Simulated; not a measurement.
# The honeycomb GaAs monolayer between two gates

Wanted: Fermi level and gate voltage of the honeycomb GaAs monolayer as it is charged.

Program: an electronic-structure code. Level of theory: plane-wave DFT, PBE-D3(BJ), built-in PAW. Results are calculated unless marked as measured.

## 1. The starting structure

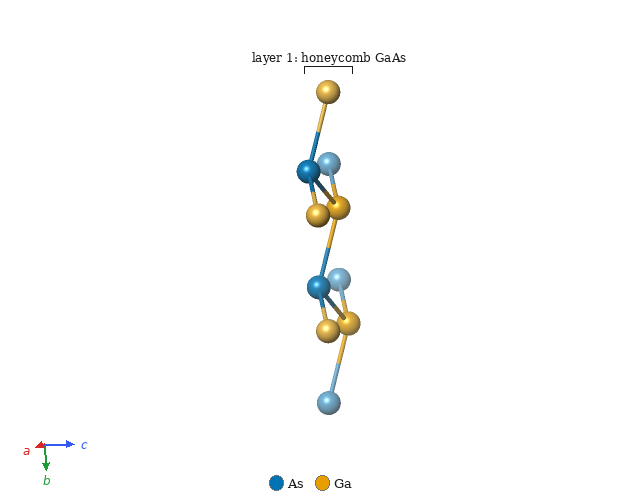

The starting structure, seen from the side, with the c axis across the page (arsenic blue, gallium orange). 1×2×1 cells are drawn. Some periodic images of atoms are drawn too.

The cell holds 2 atoms: 1 As and 1 Ga. Its edges and angles: a = 4.050 Å, b = 4.050 Å, c = 32.180 Å, α = 90.0°, β = 90.0°, γ = 120.0°. Vacuum lies along c.

## 2. Relaxation

The starting cell is a guess, so the in-plane lattice and the atoms are relaxed first, with the slab cut off from its images along the normal.

Contents of input.yaml:

```yaml
crystal:
  lattice:
    - [4.05, 0.0, 0.0]
    - [-2.025, 3.5074028853, 0.0]
    - [0.0, 0.0, 32.1799999985]
  atoms:
    - { symbol: As, position: [0.6666666667, 0.3333333333, 0.4909881914] }
    - { symbol: Ga, position: [0.3333333333, 0.6666666667, 0.5090118086] }
  periodic: [true, true, false]
kpoints:
  mp_grid: { grid: [12, 12, 1] }
hamiltonian:
  xc: pbe
  dispersion: d3bj
scf:
  occupations: { method: fermi_dirac, width: 0.05 }
  convergence: { dr2_threshold: 1.0e-09 }
relax:
  f_tol: 0.004
  max_steps: 90
  cell: {}
output:
  write_potential: true
  write_density: true
  volumetric_format: npy
```

Run with:

```sh
dft run input.yaml --threads 4 --pin off --max-ram 16384MiB --backend cpu --events-out ev --progress --plain --runs-dir out
```

Numbers of over 12 decimals in the logs are rounded to 6 here.

The program printed:

```text
Warning: relax.cell: scf.convergence.dr2_threshold = 1e-9 eV is looser than the 1.78672889197e-10 eV advised for a relaxation that steers and ends on the stress (1e-10 eV for each atom of the cell: 2, times the square of relax.cell.stress_2d_tol = 0.05 N/m over 10.6 Å (the atoms' height at the walk's start and 5 Å past either face), 4.726e-2 GPa, over a crystal's default 0.05). What an SCF threshold leaves in a stress goes as its square root, and in the free energy as the threshold itself, and one threshold admits the most on a small cell: [figures from the program's tests cut] Set scf.convergence.dr2_threshold to 1.78672889197e-10 eV or tighter. [rest of the remark cut]
Engine: dft, x86_64-unknown-linux-gnu
Pseudopotentials: kind: paw
Pseudopotential: As, paw, valence charge 15, recommended cutoff 420 eV (normal), As.paw
Pseudopotential: Ga, paw, valence charge 13, recommended cutoff 420 eV (normal), Ga.paw
Functional definition: PBE
  parameter kappa = 0.804
  parameter beta = 0.066725
  exchange = pbe_x(kappa = kappa, mu = beta*pi^2/3)
  correlation = pbe_c(beta = beta)
Crystal: 2 atoms, lattice volume = 457.116 Å³
Basis set: ecut = 420 eV, 8927 PW (Γ), exchange–correlation on 60×60×432 points (8 copies of the dense FFT grid, shifted against one another)
Bands: 18, of which v1, the nominal top of the filled ones, is band 14 counted from 1 (13 counted from 0)
Symmetry: 6 space group operations
Space group: P3m1 (ITA 156), of the structure as read, at distance tolerance 7.7e-5 Å
k-points: 19 of 144 (time reversal used)
Non-local potential: As, projectors of the file, l = 0: 2, l = 1: 2, l = 2: 3, l = 3: 1
Non-local potential: Ga, projectors of the file, l = 0: 2, l = 1: 2, l = 2: 3, l = 3: 1
PAW form: soft (Blöchl's): semilocal exchange-correlation on the pseudo side does not see the compensation charge
PAW one-centre angular grid: As, 590 points (default); XC on 64 Gauss nodes
PAW one-centre angular grid: Ga, 590 points (default); XC on 64 Gauss nodes
Initial density: superposition of atomic densities (neutral atoms: chi_scale 0, normalization atom), corrected by the library's trained network
Initial wavefunctions: pseudopotential atomic-orbital guess
Functional: x = pbe(κ = 0.804, μ = 0.219515), c = pbe(β = 0.066725)
SCF iter   1: F=—  HF=-8639.314955 eV  |F-HF|=—  |Δ(HF+E_count)|=         —  Δρ=1.16e-3  dr2=8.49e-3  ethr=1.77e-3  ⟨swp⟩=9.4  Hψ=2167  notcnv=0
preconditioner: auto → none  [insulator: Δε(μ)=1.071 eV  Ē_g=14.291 eV  σ=0.050 eV  W_gap=1.00  n_scr=16 (ndim 8)  ℏωp=7.4 eV  f_vac=0.845  D(μ)=0.00/eV (n_scr^D=0)  ε∞_Penn≈1.3]
SCF iter   2: F=—  HF=-8639.313318 eV  |F-HF|=—  |Δ(HF+E_count)|=   1.64e-3  Δρ=4.81e-4  dr2=1.51e-3  ethr=3.03e-5  ⟨swp⟩=3.4  Hψ=867  notcnv=0
SCF iter   3: F=—  HF=-8639.314954 eV  |F-HF|=—  |Δ(HF+E_count)|=   1.64e-3  Δρ=3.35e-4  dr2=3.39e-3  ethr=5.41e-6  ⟨swp⟩=3.1  Hψ=633  notcnv=0
SCF iter   4: F=—  HF=-8639.314375 eV  |F-HF|=—  |Δ(HF+E_count)|=   5.79e-4  Δρ=1.18e-4  dr2=9.25e-5  ethr=5.41e-6  ⟨swp⟩=4.0  Hψ=652  notcnv=0
SCF iter   5: F=—  HF=-8639.314477 eV  |F-HF|=—  |Δ(HF+E_count)|=   1.02e-4  Δρ=5.04e-5  dr2=1.08e-5  ethr=3.30e-7  ⟨swp⟩=2.7  Hψ=625  notcnv=0
SCF iter   6: F=—  HF=-8639.314526 eV  |F-HF|=—  |Δ(HF+E_count)|=   4.91e-5  Δρ=8.10e-6  dr2=3.38e-7  ethr=3.86e-8  ⟨swp⟩=3.4  Hψ=717  notcnv=0
SCF iter   7: F=—  HF=-8639.314546 eV  |F-HF|=—  |Δ(HF+E_count)|=   1.92e-5  Δρ=2.63e-6  dr2=2.65e-8  ethr=1.21e-9  ⟨swp⟩=2.9  Hψ=709  notcnv=0
SCF iter   8: F=—  HF=-8639.314546 eV  |F-HF|=—  |Δ(HF+E_count)|=   6.46e-8  Δρ=8.28e-7  dr2=2.39e-9  ethr=9.47e-11  ⟨swp⟩=3.0  Hψ=557  notcnv=0
SCF iter   9: F=-8639.314546 eV  HF=-8639.314546 eV  |F-HF|=2.80e-9  |Δ(HF+E_count)|=   3.78e-8  Δρ=1.72e-7  dr2=1.02e-10  ethr=3.57e-12  ⟨swp⟩=10.7  Hψ=2199  notcnv=0
SCF 1 converged in 9 iterations: F = -8639.314546 eV  dr2 = 1.02e-10
  greatest PAW one-centre occupation: 0.999 electrons in one spin orbital (limit 2), on the As atom at site 0 (counted from 0), in its partial waves of l = 2
relax step   1: F+E_penalty+E_count = -8639.31454581 eV  Δ(F+E_penalty+E_count) = +0.000e0 eV  max|allowed force component| = 1.807e-2 eV/Å  Δτ_max = 0.0000 Å  P = -0.447 N/m  Ω = 457.116 Å³  fix = [c, alpha, beta]  reactions: c -0.000 N/m  (9 SCF iters, accepted)
Crystal: 2 atoms, lattice volume = 453.949 Å³
Basis set: ecut = 420 eV, 8891 PW (Γ), exchange–correlation on 60×60×432 points (8 copies of the dense FFT grid, shifted against one another)
Initial density: handed on by an earlier stage of this run
Initial wavefunctions: those handed on with the density
iter 1 solved again at ethr=8.02e-7 eV; its pass at ethr=3.10e-3 eV (dr2=2.24e-4 eV) is discarded
SCF iter   1: F=—  HF=-8639.316601 eV  |F-HF|=—  |Δ(HF+E_count)|=         —  Δρ=1.55e-4  dr2=2.47e-4  ethr=8.02e-7  ⟨swp⟩=3.0  Hψ=2244  notcnv=0
preconditioner: auto → none  [insulator: Δε(μ)=1.166 eV  Ē_g=14.388 eV  σ=0.050 eV  W_gap=1.00  n_scr=16 (ndim 8)  ℏωp=7.4 eV  f_vac=0.845  D(μ)=0.00/eV (n_scr^D=0)  ε∞_Penn≈1.3]
SCF iter   2: F=—  HF=-8639.316542 eV  |F-HF|=—  |Δ(HF+E_count)|=   5.92e-5  Δρ=8.54e-5  dr2=1.34e-4  ethr=8.02e-7  ⟨swp⟩=2.7  Hψ=558  notcnv=0
SCF iter   3: F=—  HF=-8639.316528 eV  |F-HF|=—  |Δ(HF+E_count)|=   1.39e-5  Δρ=5.27e-5  dr2=7.05e-5  ethr=4.77e-7  ⟨swp⟩=2.6  Hψ=476  notcnv=0
SCF iter   4: F=—  HF=-8639.316519 eV  |F-HF|=—  |Δ(HF+E_count)|=   8.82e-6  Δρ=2.14e-5  dr2=6.31e-6  ethr=2.52e-7  ⟨swp⟩=1.9  Hψ=383  notcnv=0
SCF iter   5: F=—  HF=-8639.316520 eV  |F-HF|=—  |Δ(HF+E_count)|=   1.13e-6  Δρ=5.96e-6  dr2=3.43e-7  ethr=2.25e-8  ⟨swp⟩=2.3  Hψ=483  notcnv=0
SCF iter   6: F=—  HF=-8639.316538 eV  |F-HF|=—  |Δ(HF+E_count)|=   1.80e-5  Δρ=1.22e-6  dr2=5.31e-9  ethr=1.23e-9  ⟨swp⟩=2.6  Hψ=546  notcnv=0
SCF iter   7: F=-8639.316538 eV  HF=-8639.316538 eV  |F-HF|=4.37e-10  |Δ(HF+E_count)|=   4.89e-9  Δρ=3.61e-7  dr2=3.87e-10  ethr=3.57e-12  ⟨swp⟩=10.9  Hψ=2345  notcnv=0
SCF 2 converged in 7 iterations: F = -8639.316538 eV  dr2 = 3.87e-10
relax step   2: F+E_penalty+E_count = -8639.31653809 eV  Δ(F+E_penalty+E_count) = -1.992e-3 eV  max|allowed force component| = 1.795e-2 eV/Å  Δτ_max = 0.0035 Å  P = -0.221 N/m  Ω = 453.949 Å³  energy of the carried Pulay correction = +6.262e-5 eV  fix = [c, alpha, beta]  reactions: c -0.000 N/m  (7 SCF iters, accepted)
Crystal: 2 atoms, lattice volume = 451.180 Å³
Basis set: ecut = 420 eV, 8867 PW (Γ), exchange–correlation on 60×60×432 points (8 copies of the dense FFT grid, shifted against one another)
iter 1 solved again at ethr=5.01e-7 eV; its pass at ethr=3.10e-3 eV (dr2=1.40e-4 eV) is discarded
SCF iter   1: F=—  HF=-8639.317171 eV  |F-HF|=—  |Δ(HF+E_count)|=         —  Δρ=1.35e-4  dr2=1.51e-4  ethr=5.01e-7  ⟨swp⟩=3.2  Hψ=2220  notcnv=0
preconditioner: auto → none  [insulator: Δε(μ)=1.218 eV  Ē_g=14.408 eV  σ=0.050 eV  W_gap=1.00  n_scr=16 (ndim 8)  ℏωp=7.4 eV  f_vac=0.845  D(μ)=0.00/eV (n_scr^D=0)  ε∞_Penn≈1.3]
SCF iter   2: F=—  HF=-8639.317144 eV  |F-HF|=—  |Δ(HF+E_count)|=   2.71e-5  Δρ=6.39e-5  dr2=7.54e-5  ethr=5.01e-7  ⟨swp⟩=2.5  Hψ=549  notcnv=0
SCF iter   3: F=—  HF=-8639.317139 eV  |F-HF|=—  |Δ(HF+E_count)|=   5.09e-6  Δρ=4.24e-5  dr2=3.62e-5  ethr=2.69e-7  ⟨swp⟩=3.5  Hψ=560  notcnv=0
SCF iter   4: F=—  HF=-8639.317132 eV  |F-HF|=—  |Δ(HF+E_count)|=   6.60e-6  Δρ=2.05e-5  dr2=4.35e-6  ethr=1.29e-7  ⟨swp⟩=1.9  Hψ=387  notcnv=0
SCF iter   5: F=—  HF=-8639.317134 eV  |F-HF|=—  |Δ(HF+E_count)|=   1.34e-6  Δρ=6.80e-6  dr2=4.77e-7  ethr=1.55e-8  ⟨swp⟩=2.1  Hψ=523  notcnv=0
SCF iter   6: F=—  HF=-8639.317152 eV  |F-HF|=—  |Δ(HF+E_count)|=   1.86e-5  Δρ=1.30e-6  dr2=6.92e-9  ethr=1.70e-9  ⟨swp⟩=2.6  Hψ=510  notcnv=0
SCF iter   7: F=-8639.317152 eV  HF=-8639.317152 eV  |F-HF|=3.24e-10  |Δ(HF+E_count)|=   6.05e-9  Δρ=4.12e-7  dr2=4.67e-10  ethr=3.57e-12  ⟨swp⟩=10.8  Hψ=2344  notcnv=0
SCF 3 converged in 7 iterations: F = -8639.317152 eV  dr2 = 4.67e-10
relax step   3: F+E_penalty+E_count = -8639.31715237 eV  Δ(F+E_penalty+E_count) = -6.143e-4 eV  max|allowed force component| = 1.107e-2 eV/Å  Δτ_max = 0.0021 Å  P = +0.020 N/m  Ω = 451.180 Å³  energy of the carried Pulay correction = +1.177e-4 eV  fix = [c, alpha, beta]  reactions: c +0.000 N/m  (7 SCF iters, accepted)
[...]
relax step   4: F+E_penalty+E_count = -8639.31717402 eV  Δ(F+E_penalty+E_count) = -2.165e-5 eV  max|allowed force component| = 2.049e-3 eV/Å  Δτ_max = 0.0024 Å  P = +0.001 N/m  Ω = 451.210 Å³  energy of the carried Pulay correction = +1.171e-4 eV  fix = [c, alpha, beta]  reactions: c +0.000 N/m  (6 SCF iters, accepted)
Basis set: ecut = 420 eV, 8867 PW (Γ), exchange–correlation on 54×54×432 points (8 copies of the dense FFT grid, shifted against one another)
Initial wavefunctions: pseudopotential atomic-orbital guess (no wavefunctions were taken with the density)
iter 1 solved again at ethr=3.22e-7 eV; its pass at ethr=3.10e-3 eV (dr2=9.01e-5 eV) is discarded
SCF iter   1: F=—  HF=-8639.317046 eV  |F-HF|=—  |Δ(HF+E_count)|=         —  Δρ=4.28e-6  dr2=2.83e-8  ethr=3.22e-7  ⟨swp⟩=5.3  Hψ=3437  notcnv=0
eigensolver tolerance schedule: the retry pair's looser diagonalisation over-reported the residual by 3177.10 of it (diagonalisation noise at 0.49 of the residual, at the tolerance the schedule requests for it); recorded, not acted on — ethr = c·dr2/N_el stays at c = 1.0e-1
preconditioner: auto → none  [insulator: Δε(μ)=1.232 eV  Ē_g=14.399 eV  σ=0.050 eV  W_gap=1.00  n_scr=16 (ndim 8)  ℏωp=7.4 eV  f_vac=0.845  D(μ)=0.00/eV (n_scr^D=0)  ε∞_Penn≈1.3]
SCF iter   2: F=—  HF=-8639.317060 eV  |F-HF|=—  |Δ(HF+E_count)|=   1.45e-5  Δρ=3.39e-6  dr2=2.47e-8  ethr=1.01e-10  ⟨swp⟩=4.1  Hψ=910  notcnv=0
SCF iter   3: F=—  HF=-8639.317060 eV  |F-HF|=—  |Δ(HF+E_count)|=   1.18e-8  Δρ=1.09e-6  dr2=2.57e-8  ethr=8.81e-11  ⟨swp⟩=2.3  Hψ=571  notcnv=0
SCF iter   4: F=—  HF=-8639.317060 eV  |F-HF|=—  |Δ(HF+E_count)|=   1.83e-9  Δρ=6.83e-7  dr2=1.32e-8  ethr=8.81e-11  ⟨swp⟩=3.5  Hψ=564  notcnv=0
SCF iter   5: F=-8639.317060 eV  HF=-8639.317060 eV  |F-HF|=3.86e-10  |Δ(HF+E_count)|=   2.07e-9  Δρ=2.04e-7  dr2=5.45e-10  ethr=3.57e-12  ⟨swp⟩=13.5  Hψ=3000  notcnv=0
SCF 5 converged in 5 iterations: F = -8639.317060 eV  dr2 = 5.45e-10
relax step   5: F+E_penalty+E_count = -8639.31706006 eV  Δ(F+E_penalty+E_count) = +1.140e-4 eV  max|allowed force component| = 2.027e-3 eV/Å  Δτ_max = 0.0000 Å  P = +0.001 N/m  Ω = 451.210 Å³  fix = [c, alpha, beta]  reactions: c +0.000 N/m  stress off target by 1.03e-3 N/m on what of the cell is left free  SCF on the basis re-selected at this cell (its energy is not comparable with the rows above)  (5 SCF iters)
basis re-selected at this cell: Δ(F+E_penalty+E_count) = +1.140e-4 eV, ΔP = -0.000 N/m vs the last step (what re-selecting the basis moved, of the pressure what is left beyond the Pulay correction that the steps carried, after the strain that the cell walked since its last selection, with what the two solves' SCF thresholds leave and, on support functions, any second-order correction that the steps lacked; it is no measure of the basis error at this ecutwfc). The dense FFT grid was sized anew with the basis: this SCF ran on 27×27×216 points, the steps before it on 30×30×216, so part of this shift can come from that change (see relax.cell in the input reference). [rest of the remark cut]
SCF converged after 5 iterations
Free energy (F): -8639.317060 eV
Harris-Foulkes:  -8639.317060 eV  (|F-HF|=3.86e-10)
Internal energy: -8639.317060 eV  (E = F + TS)
E sigma→0 (E₀):  -8639.317060 eV
Entropy (-TS):   -0.000000 eV (-0.000 meV/atom)
Fermi energy:    -4.538119 eV
--- Per-component energies (eV) ---
  E_band       = -667.965911
  E_kinetic    = 217.071727
  E_local      = -41224.969022  (includes V_loc(G=0)·N_el)
  E_nonlocal   = -246.980581
  E_hartree    = 20449.614178
  E_xc         = -147.253728
  E_vxc        = -135.611224  (∫ρ·V_xc dr)
  E_paw        = -3822.561321  (= ΣΔE_a)
  E_vpaw       = -176.705555  (= ΣTr[D̂ρ^β])
  E_aug_tail   = -0.000117  (compensation charges beyond the density's cutoff)
  E_ewald      = 16136.027479
  E_disp       = -0.265675  (pairwise vdW)
  E_smearing   = -0.000000  (= −TS)
  E_closure    = -0.000000  (closes the sum)
  Σ components = -8639.317060   (vs F -8639.317060, Δ=0.00e0)
--- Forces (eV/Å), atoms counted from 1 ---
  atom   1  As     0.00000000     0.00000000     0.00203248
  atom   2  Ga     0.00000000    -0.00000000    -0.00202233
  max |Σ_I F_I| component: 1.02e-5 eV/Å
--- 2D stress c σ (N/m, compression-positive) ---
        0.001032       0.000000       0.000000
        0.000000       0.001032      -0.000000
        0.000000      -0.000000       0.000000
  P = ½ c Tr σ = 0.0010 N/m
--- Band table (eV; the first three rows and the last of 19) ---
  k-point 0: bands = [... 10 lower, -16.3115, -7.6817, -5.2687, -5.2687, -3.9514, -1.7888, -0.3063, -0.1108]
  k-point 1: bands = [... 10 lower, -16.2459, -7.7123, -6.0093, -5.4048, -3.2443, -1.7029, -0.2592, -0.2081]
  k-point 2: bands = [... 10 lower, -16.0536, -8.1021, -6.6786, -5.7302, -2.6063, -1.5661, -0.1799, 0.0590]
  k-point 18: bands = [... 10 lower, -14.6086, -11.1054, -8.3305, -5.1837, -3.3592, 0.2651, 1.4185, 2.0125]
  the weakly bound empty levels are not read free of the cell's end (no_gap_told)
--- Relaxed structure (4 steps of the walk, 4 accepted, 1 SCFs on fresh bases) ---
  F+E_penalty+E_count = -8639.31706006 eV   max|allowed force component| = 2.027e-3 eV/Å   (the final SCF, on the basis selected at the relaxed cell)
  cell:  # Å, volume = 451.2096 Å³
    - [4.023749, 0.0, 0]
    - [-2.011874, 3.484669, 0]
    - [0, 0, 32.1799999985]
  atoms:
    - { symbol: As, position: [0.666667, 0.333333, 0.490870] }
    - { symbol: Ga, position: [0.333333, 0.666667, 0.509130] }
```

Wall time 11 s (4 threads of Intel Xeon Platinum 8559C (Emerald Rapids), shared host); peak memory 0.78 GiB.

The steps of the relaxation:

| step | energy less that of the first step (eV) | largest force component (eV/Å) | volume (Å³) |
| --- | --- | --- | --- |
| 1 | 0.0000 | 0.0181 | 457.12 |
| 2 | -0.0020 | 0.0180 | 453.95 |
| 3 | -0.0026 | 0.0111 | 451.18 |
| 4 | -0.0026 | 0.0020 | 451.21 |
| 5* | -0.0025 | 0.0020 | 451.21 |

Relaxation steps marked * repeat the geometry before them on a plane-wave basis chosen anew for their cell, so energy and pressure can jump there.

The run keeps the 6 symmetry operations that it works with, so distortions that break them were not tested.

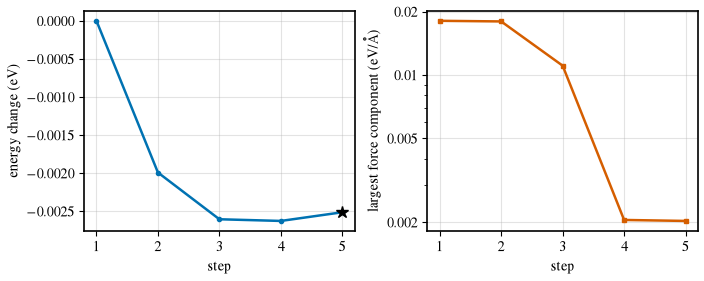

Energy and largest force along the relaxation. Stars mark steps on a basis chosen anew.

| cell as run | before | after | change |
| --- | --- | --- | --- |
| a (Å) | 4.050 | 4.024 | -0.6 % |
| b (Å) | 4.050 | 4.024 | -0.6 % |

The relaxed structure:

```xyz
2
Lattice="4.0237 0.0000 0.0000 -2.0119 3.4847 0.0000 0.0000 0.0000 32.1800" Properties=species:S:1:pos:R:3
As    2.0119    1.1616   15.7962
Ga    0.0000    2.3231   16.3838
```

The lattice constant a goes from 4.050 to 4.024 Å.

[end of part 1 of 4]

[Logs are printed without paths, hosts, clocks, repeated set-up lines and the standing remarks that a program may print on its own settings, such as how far it seeks lower states.]

[Hosts, paths, dates, database ids (printed as entryN), source tags and the programs' standing remarks are cut or masked in the printed files.]

[Maps of the electrostatic potential energy from the program leave out the sawtooth potential of an applied field or a dipole correction, so their vacuum need not be flat; planar profiles and work functions include it.]
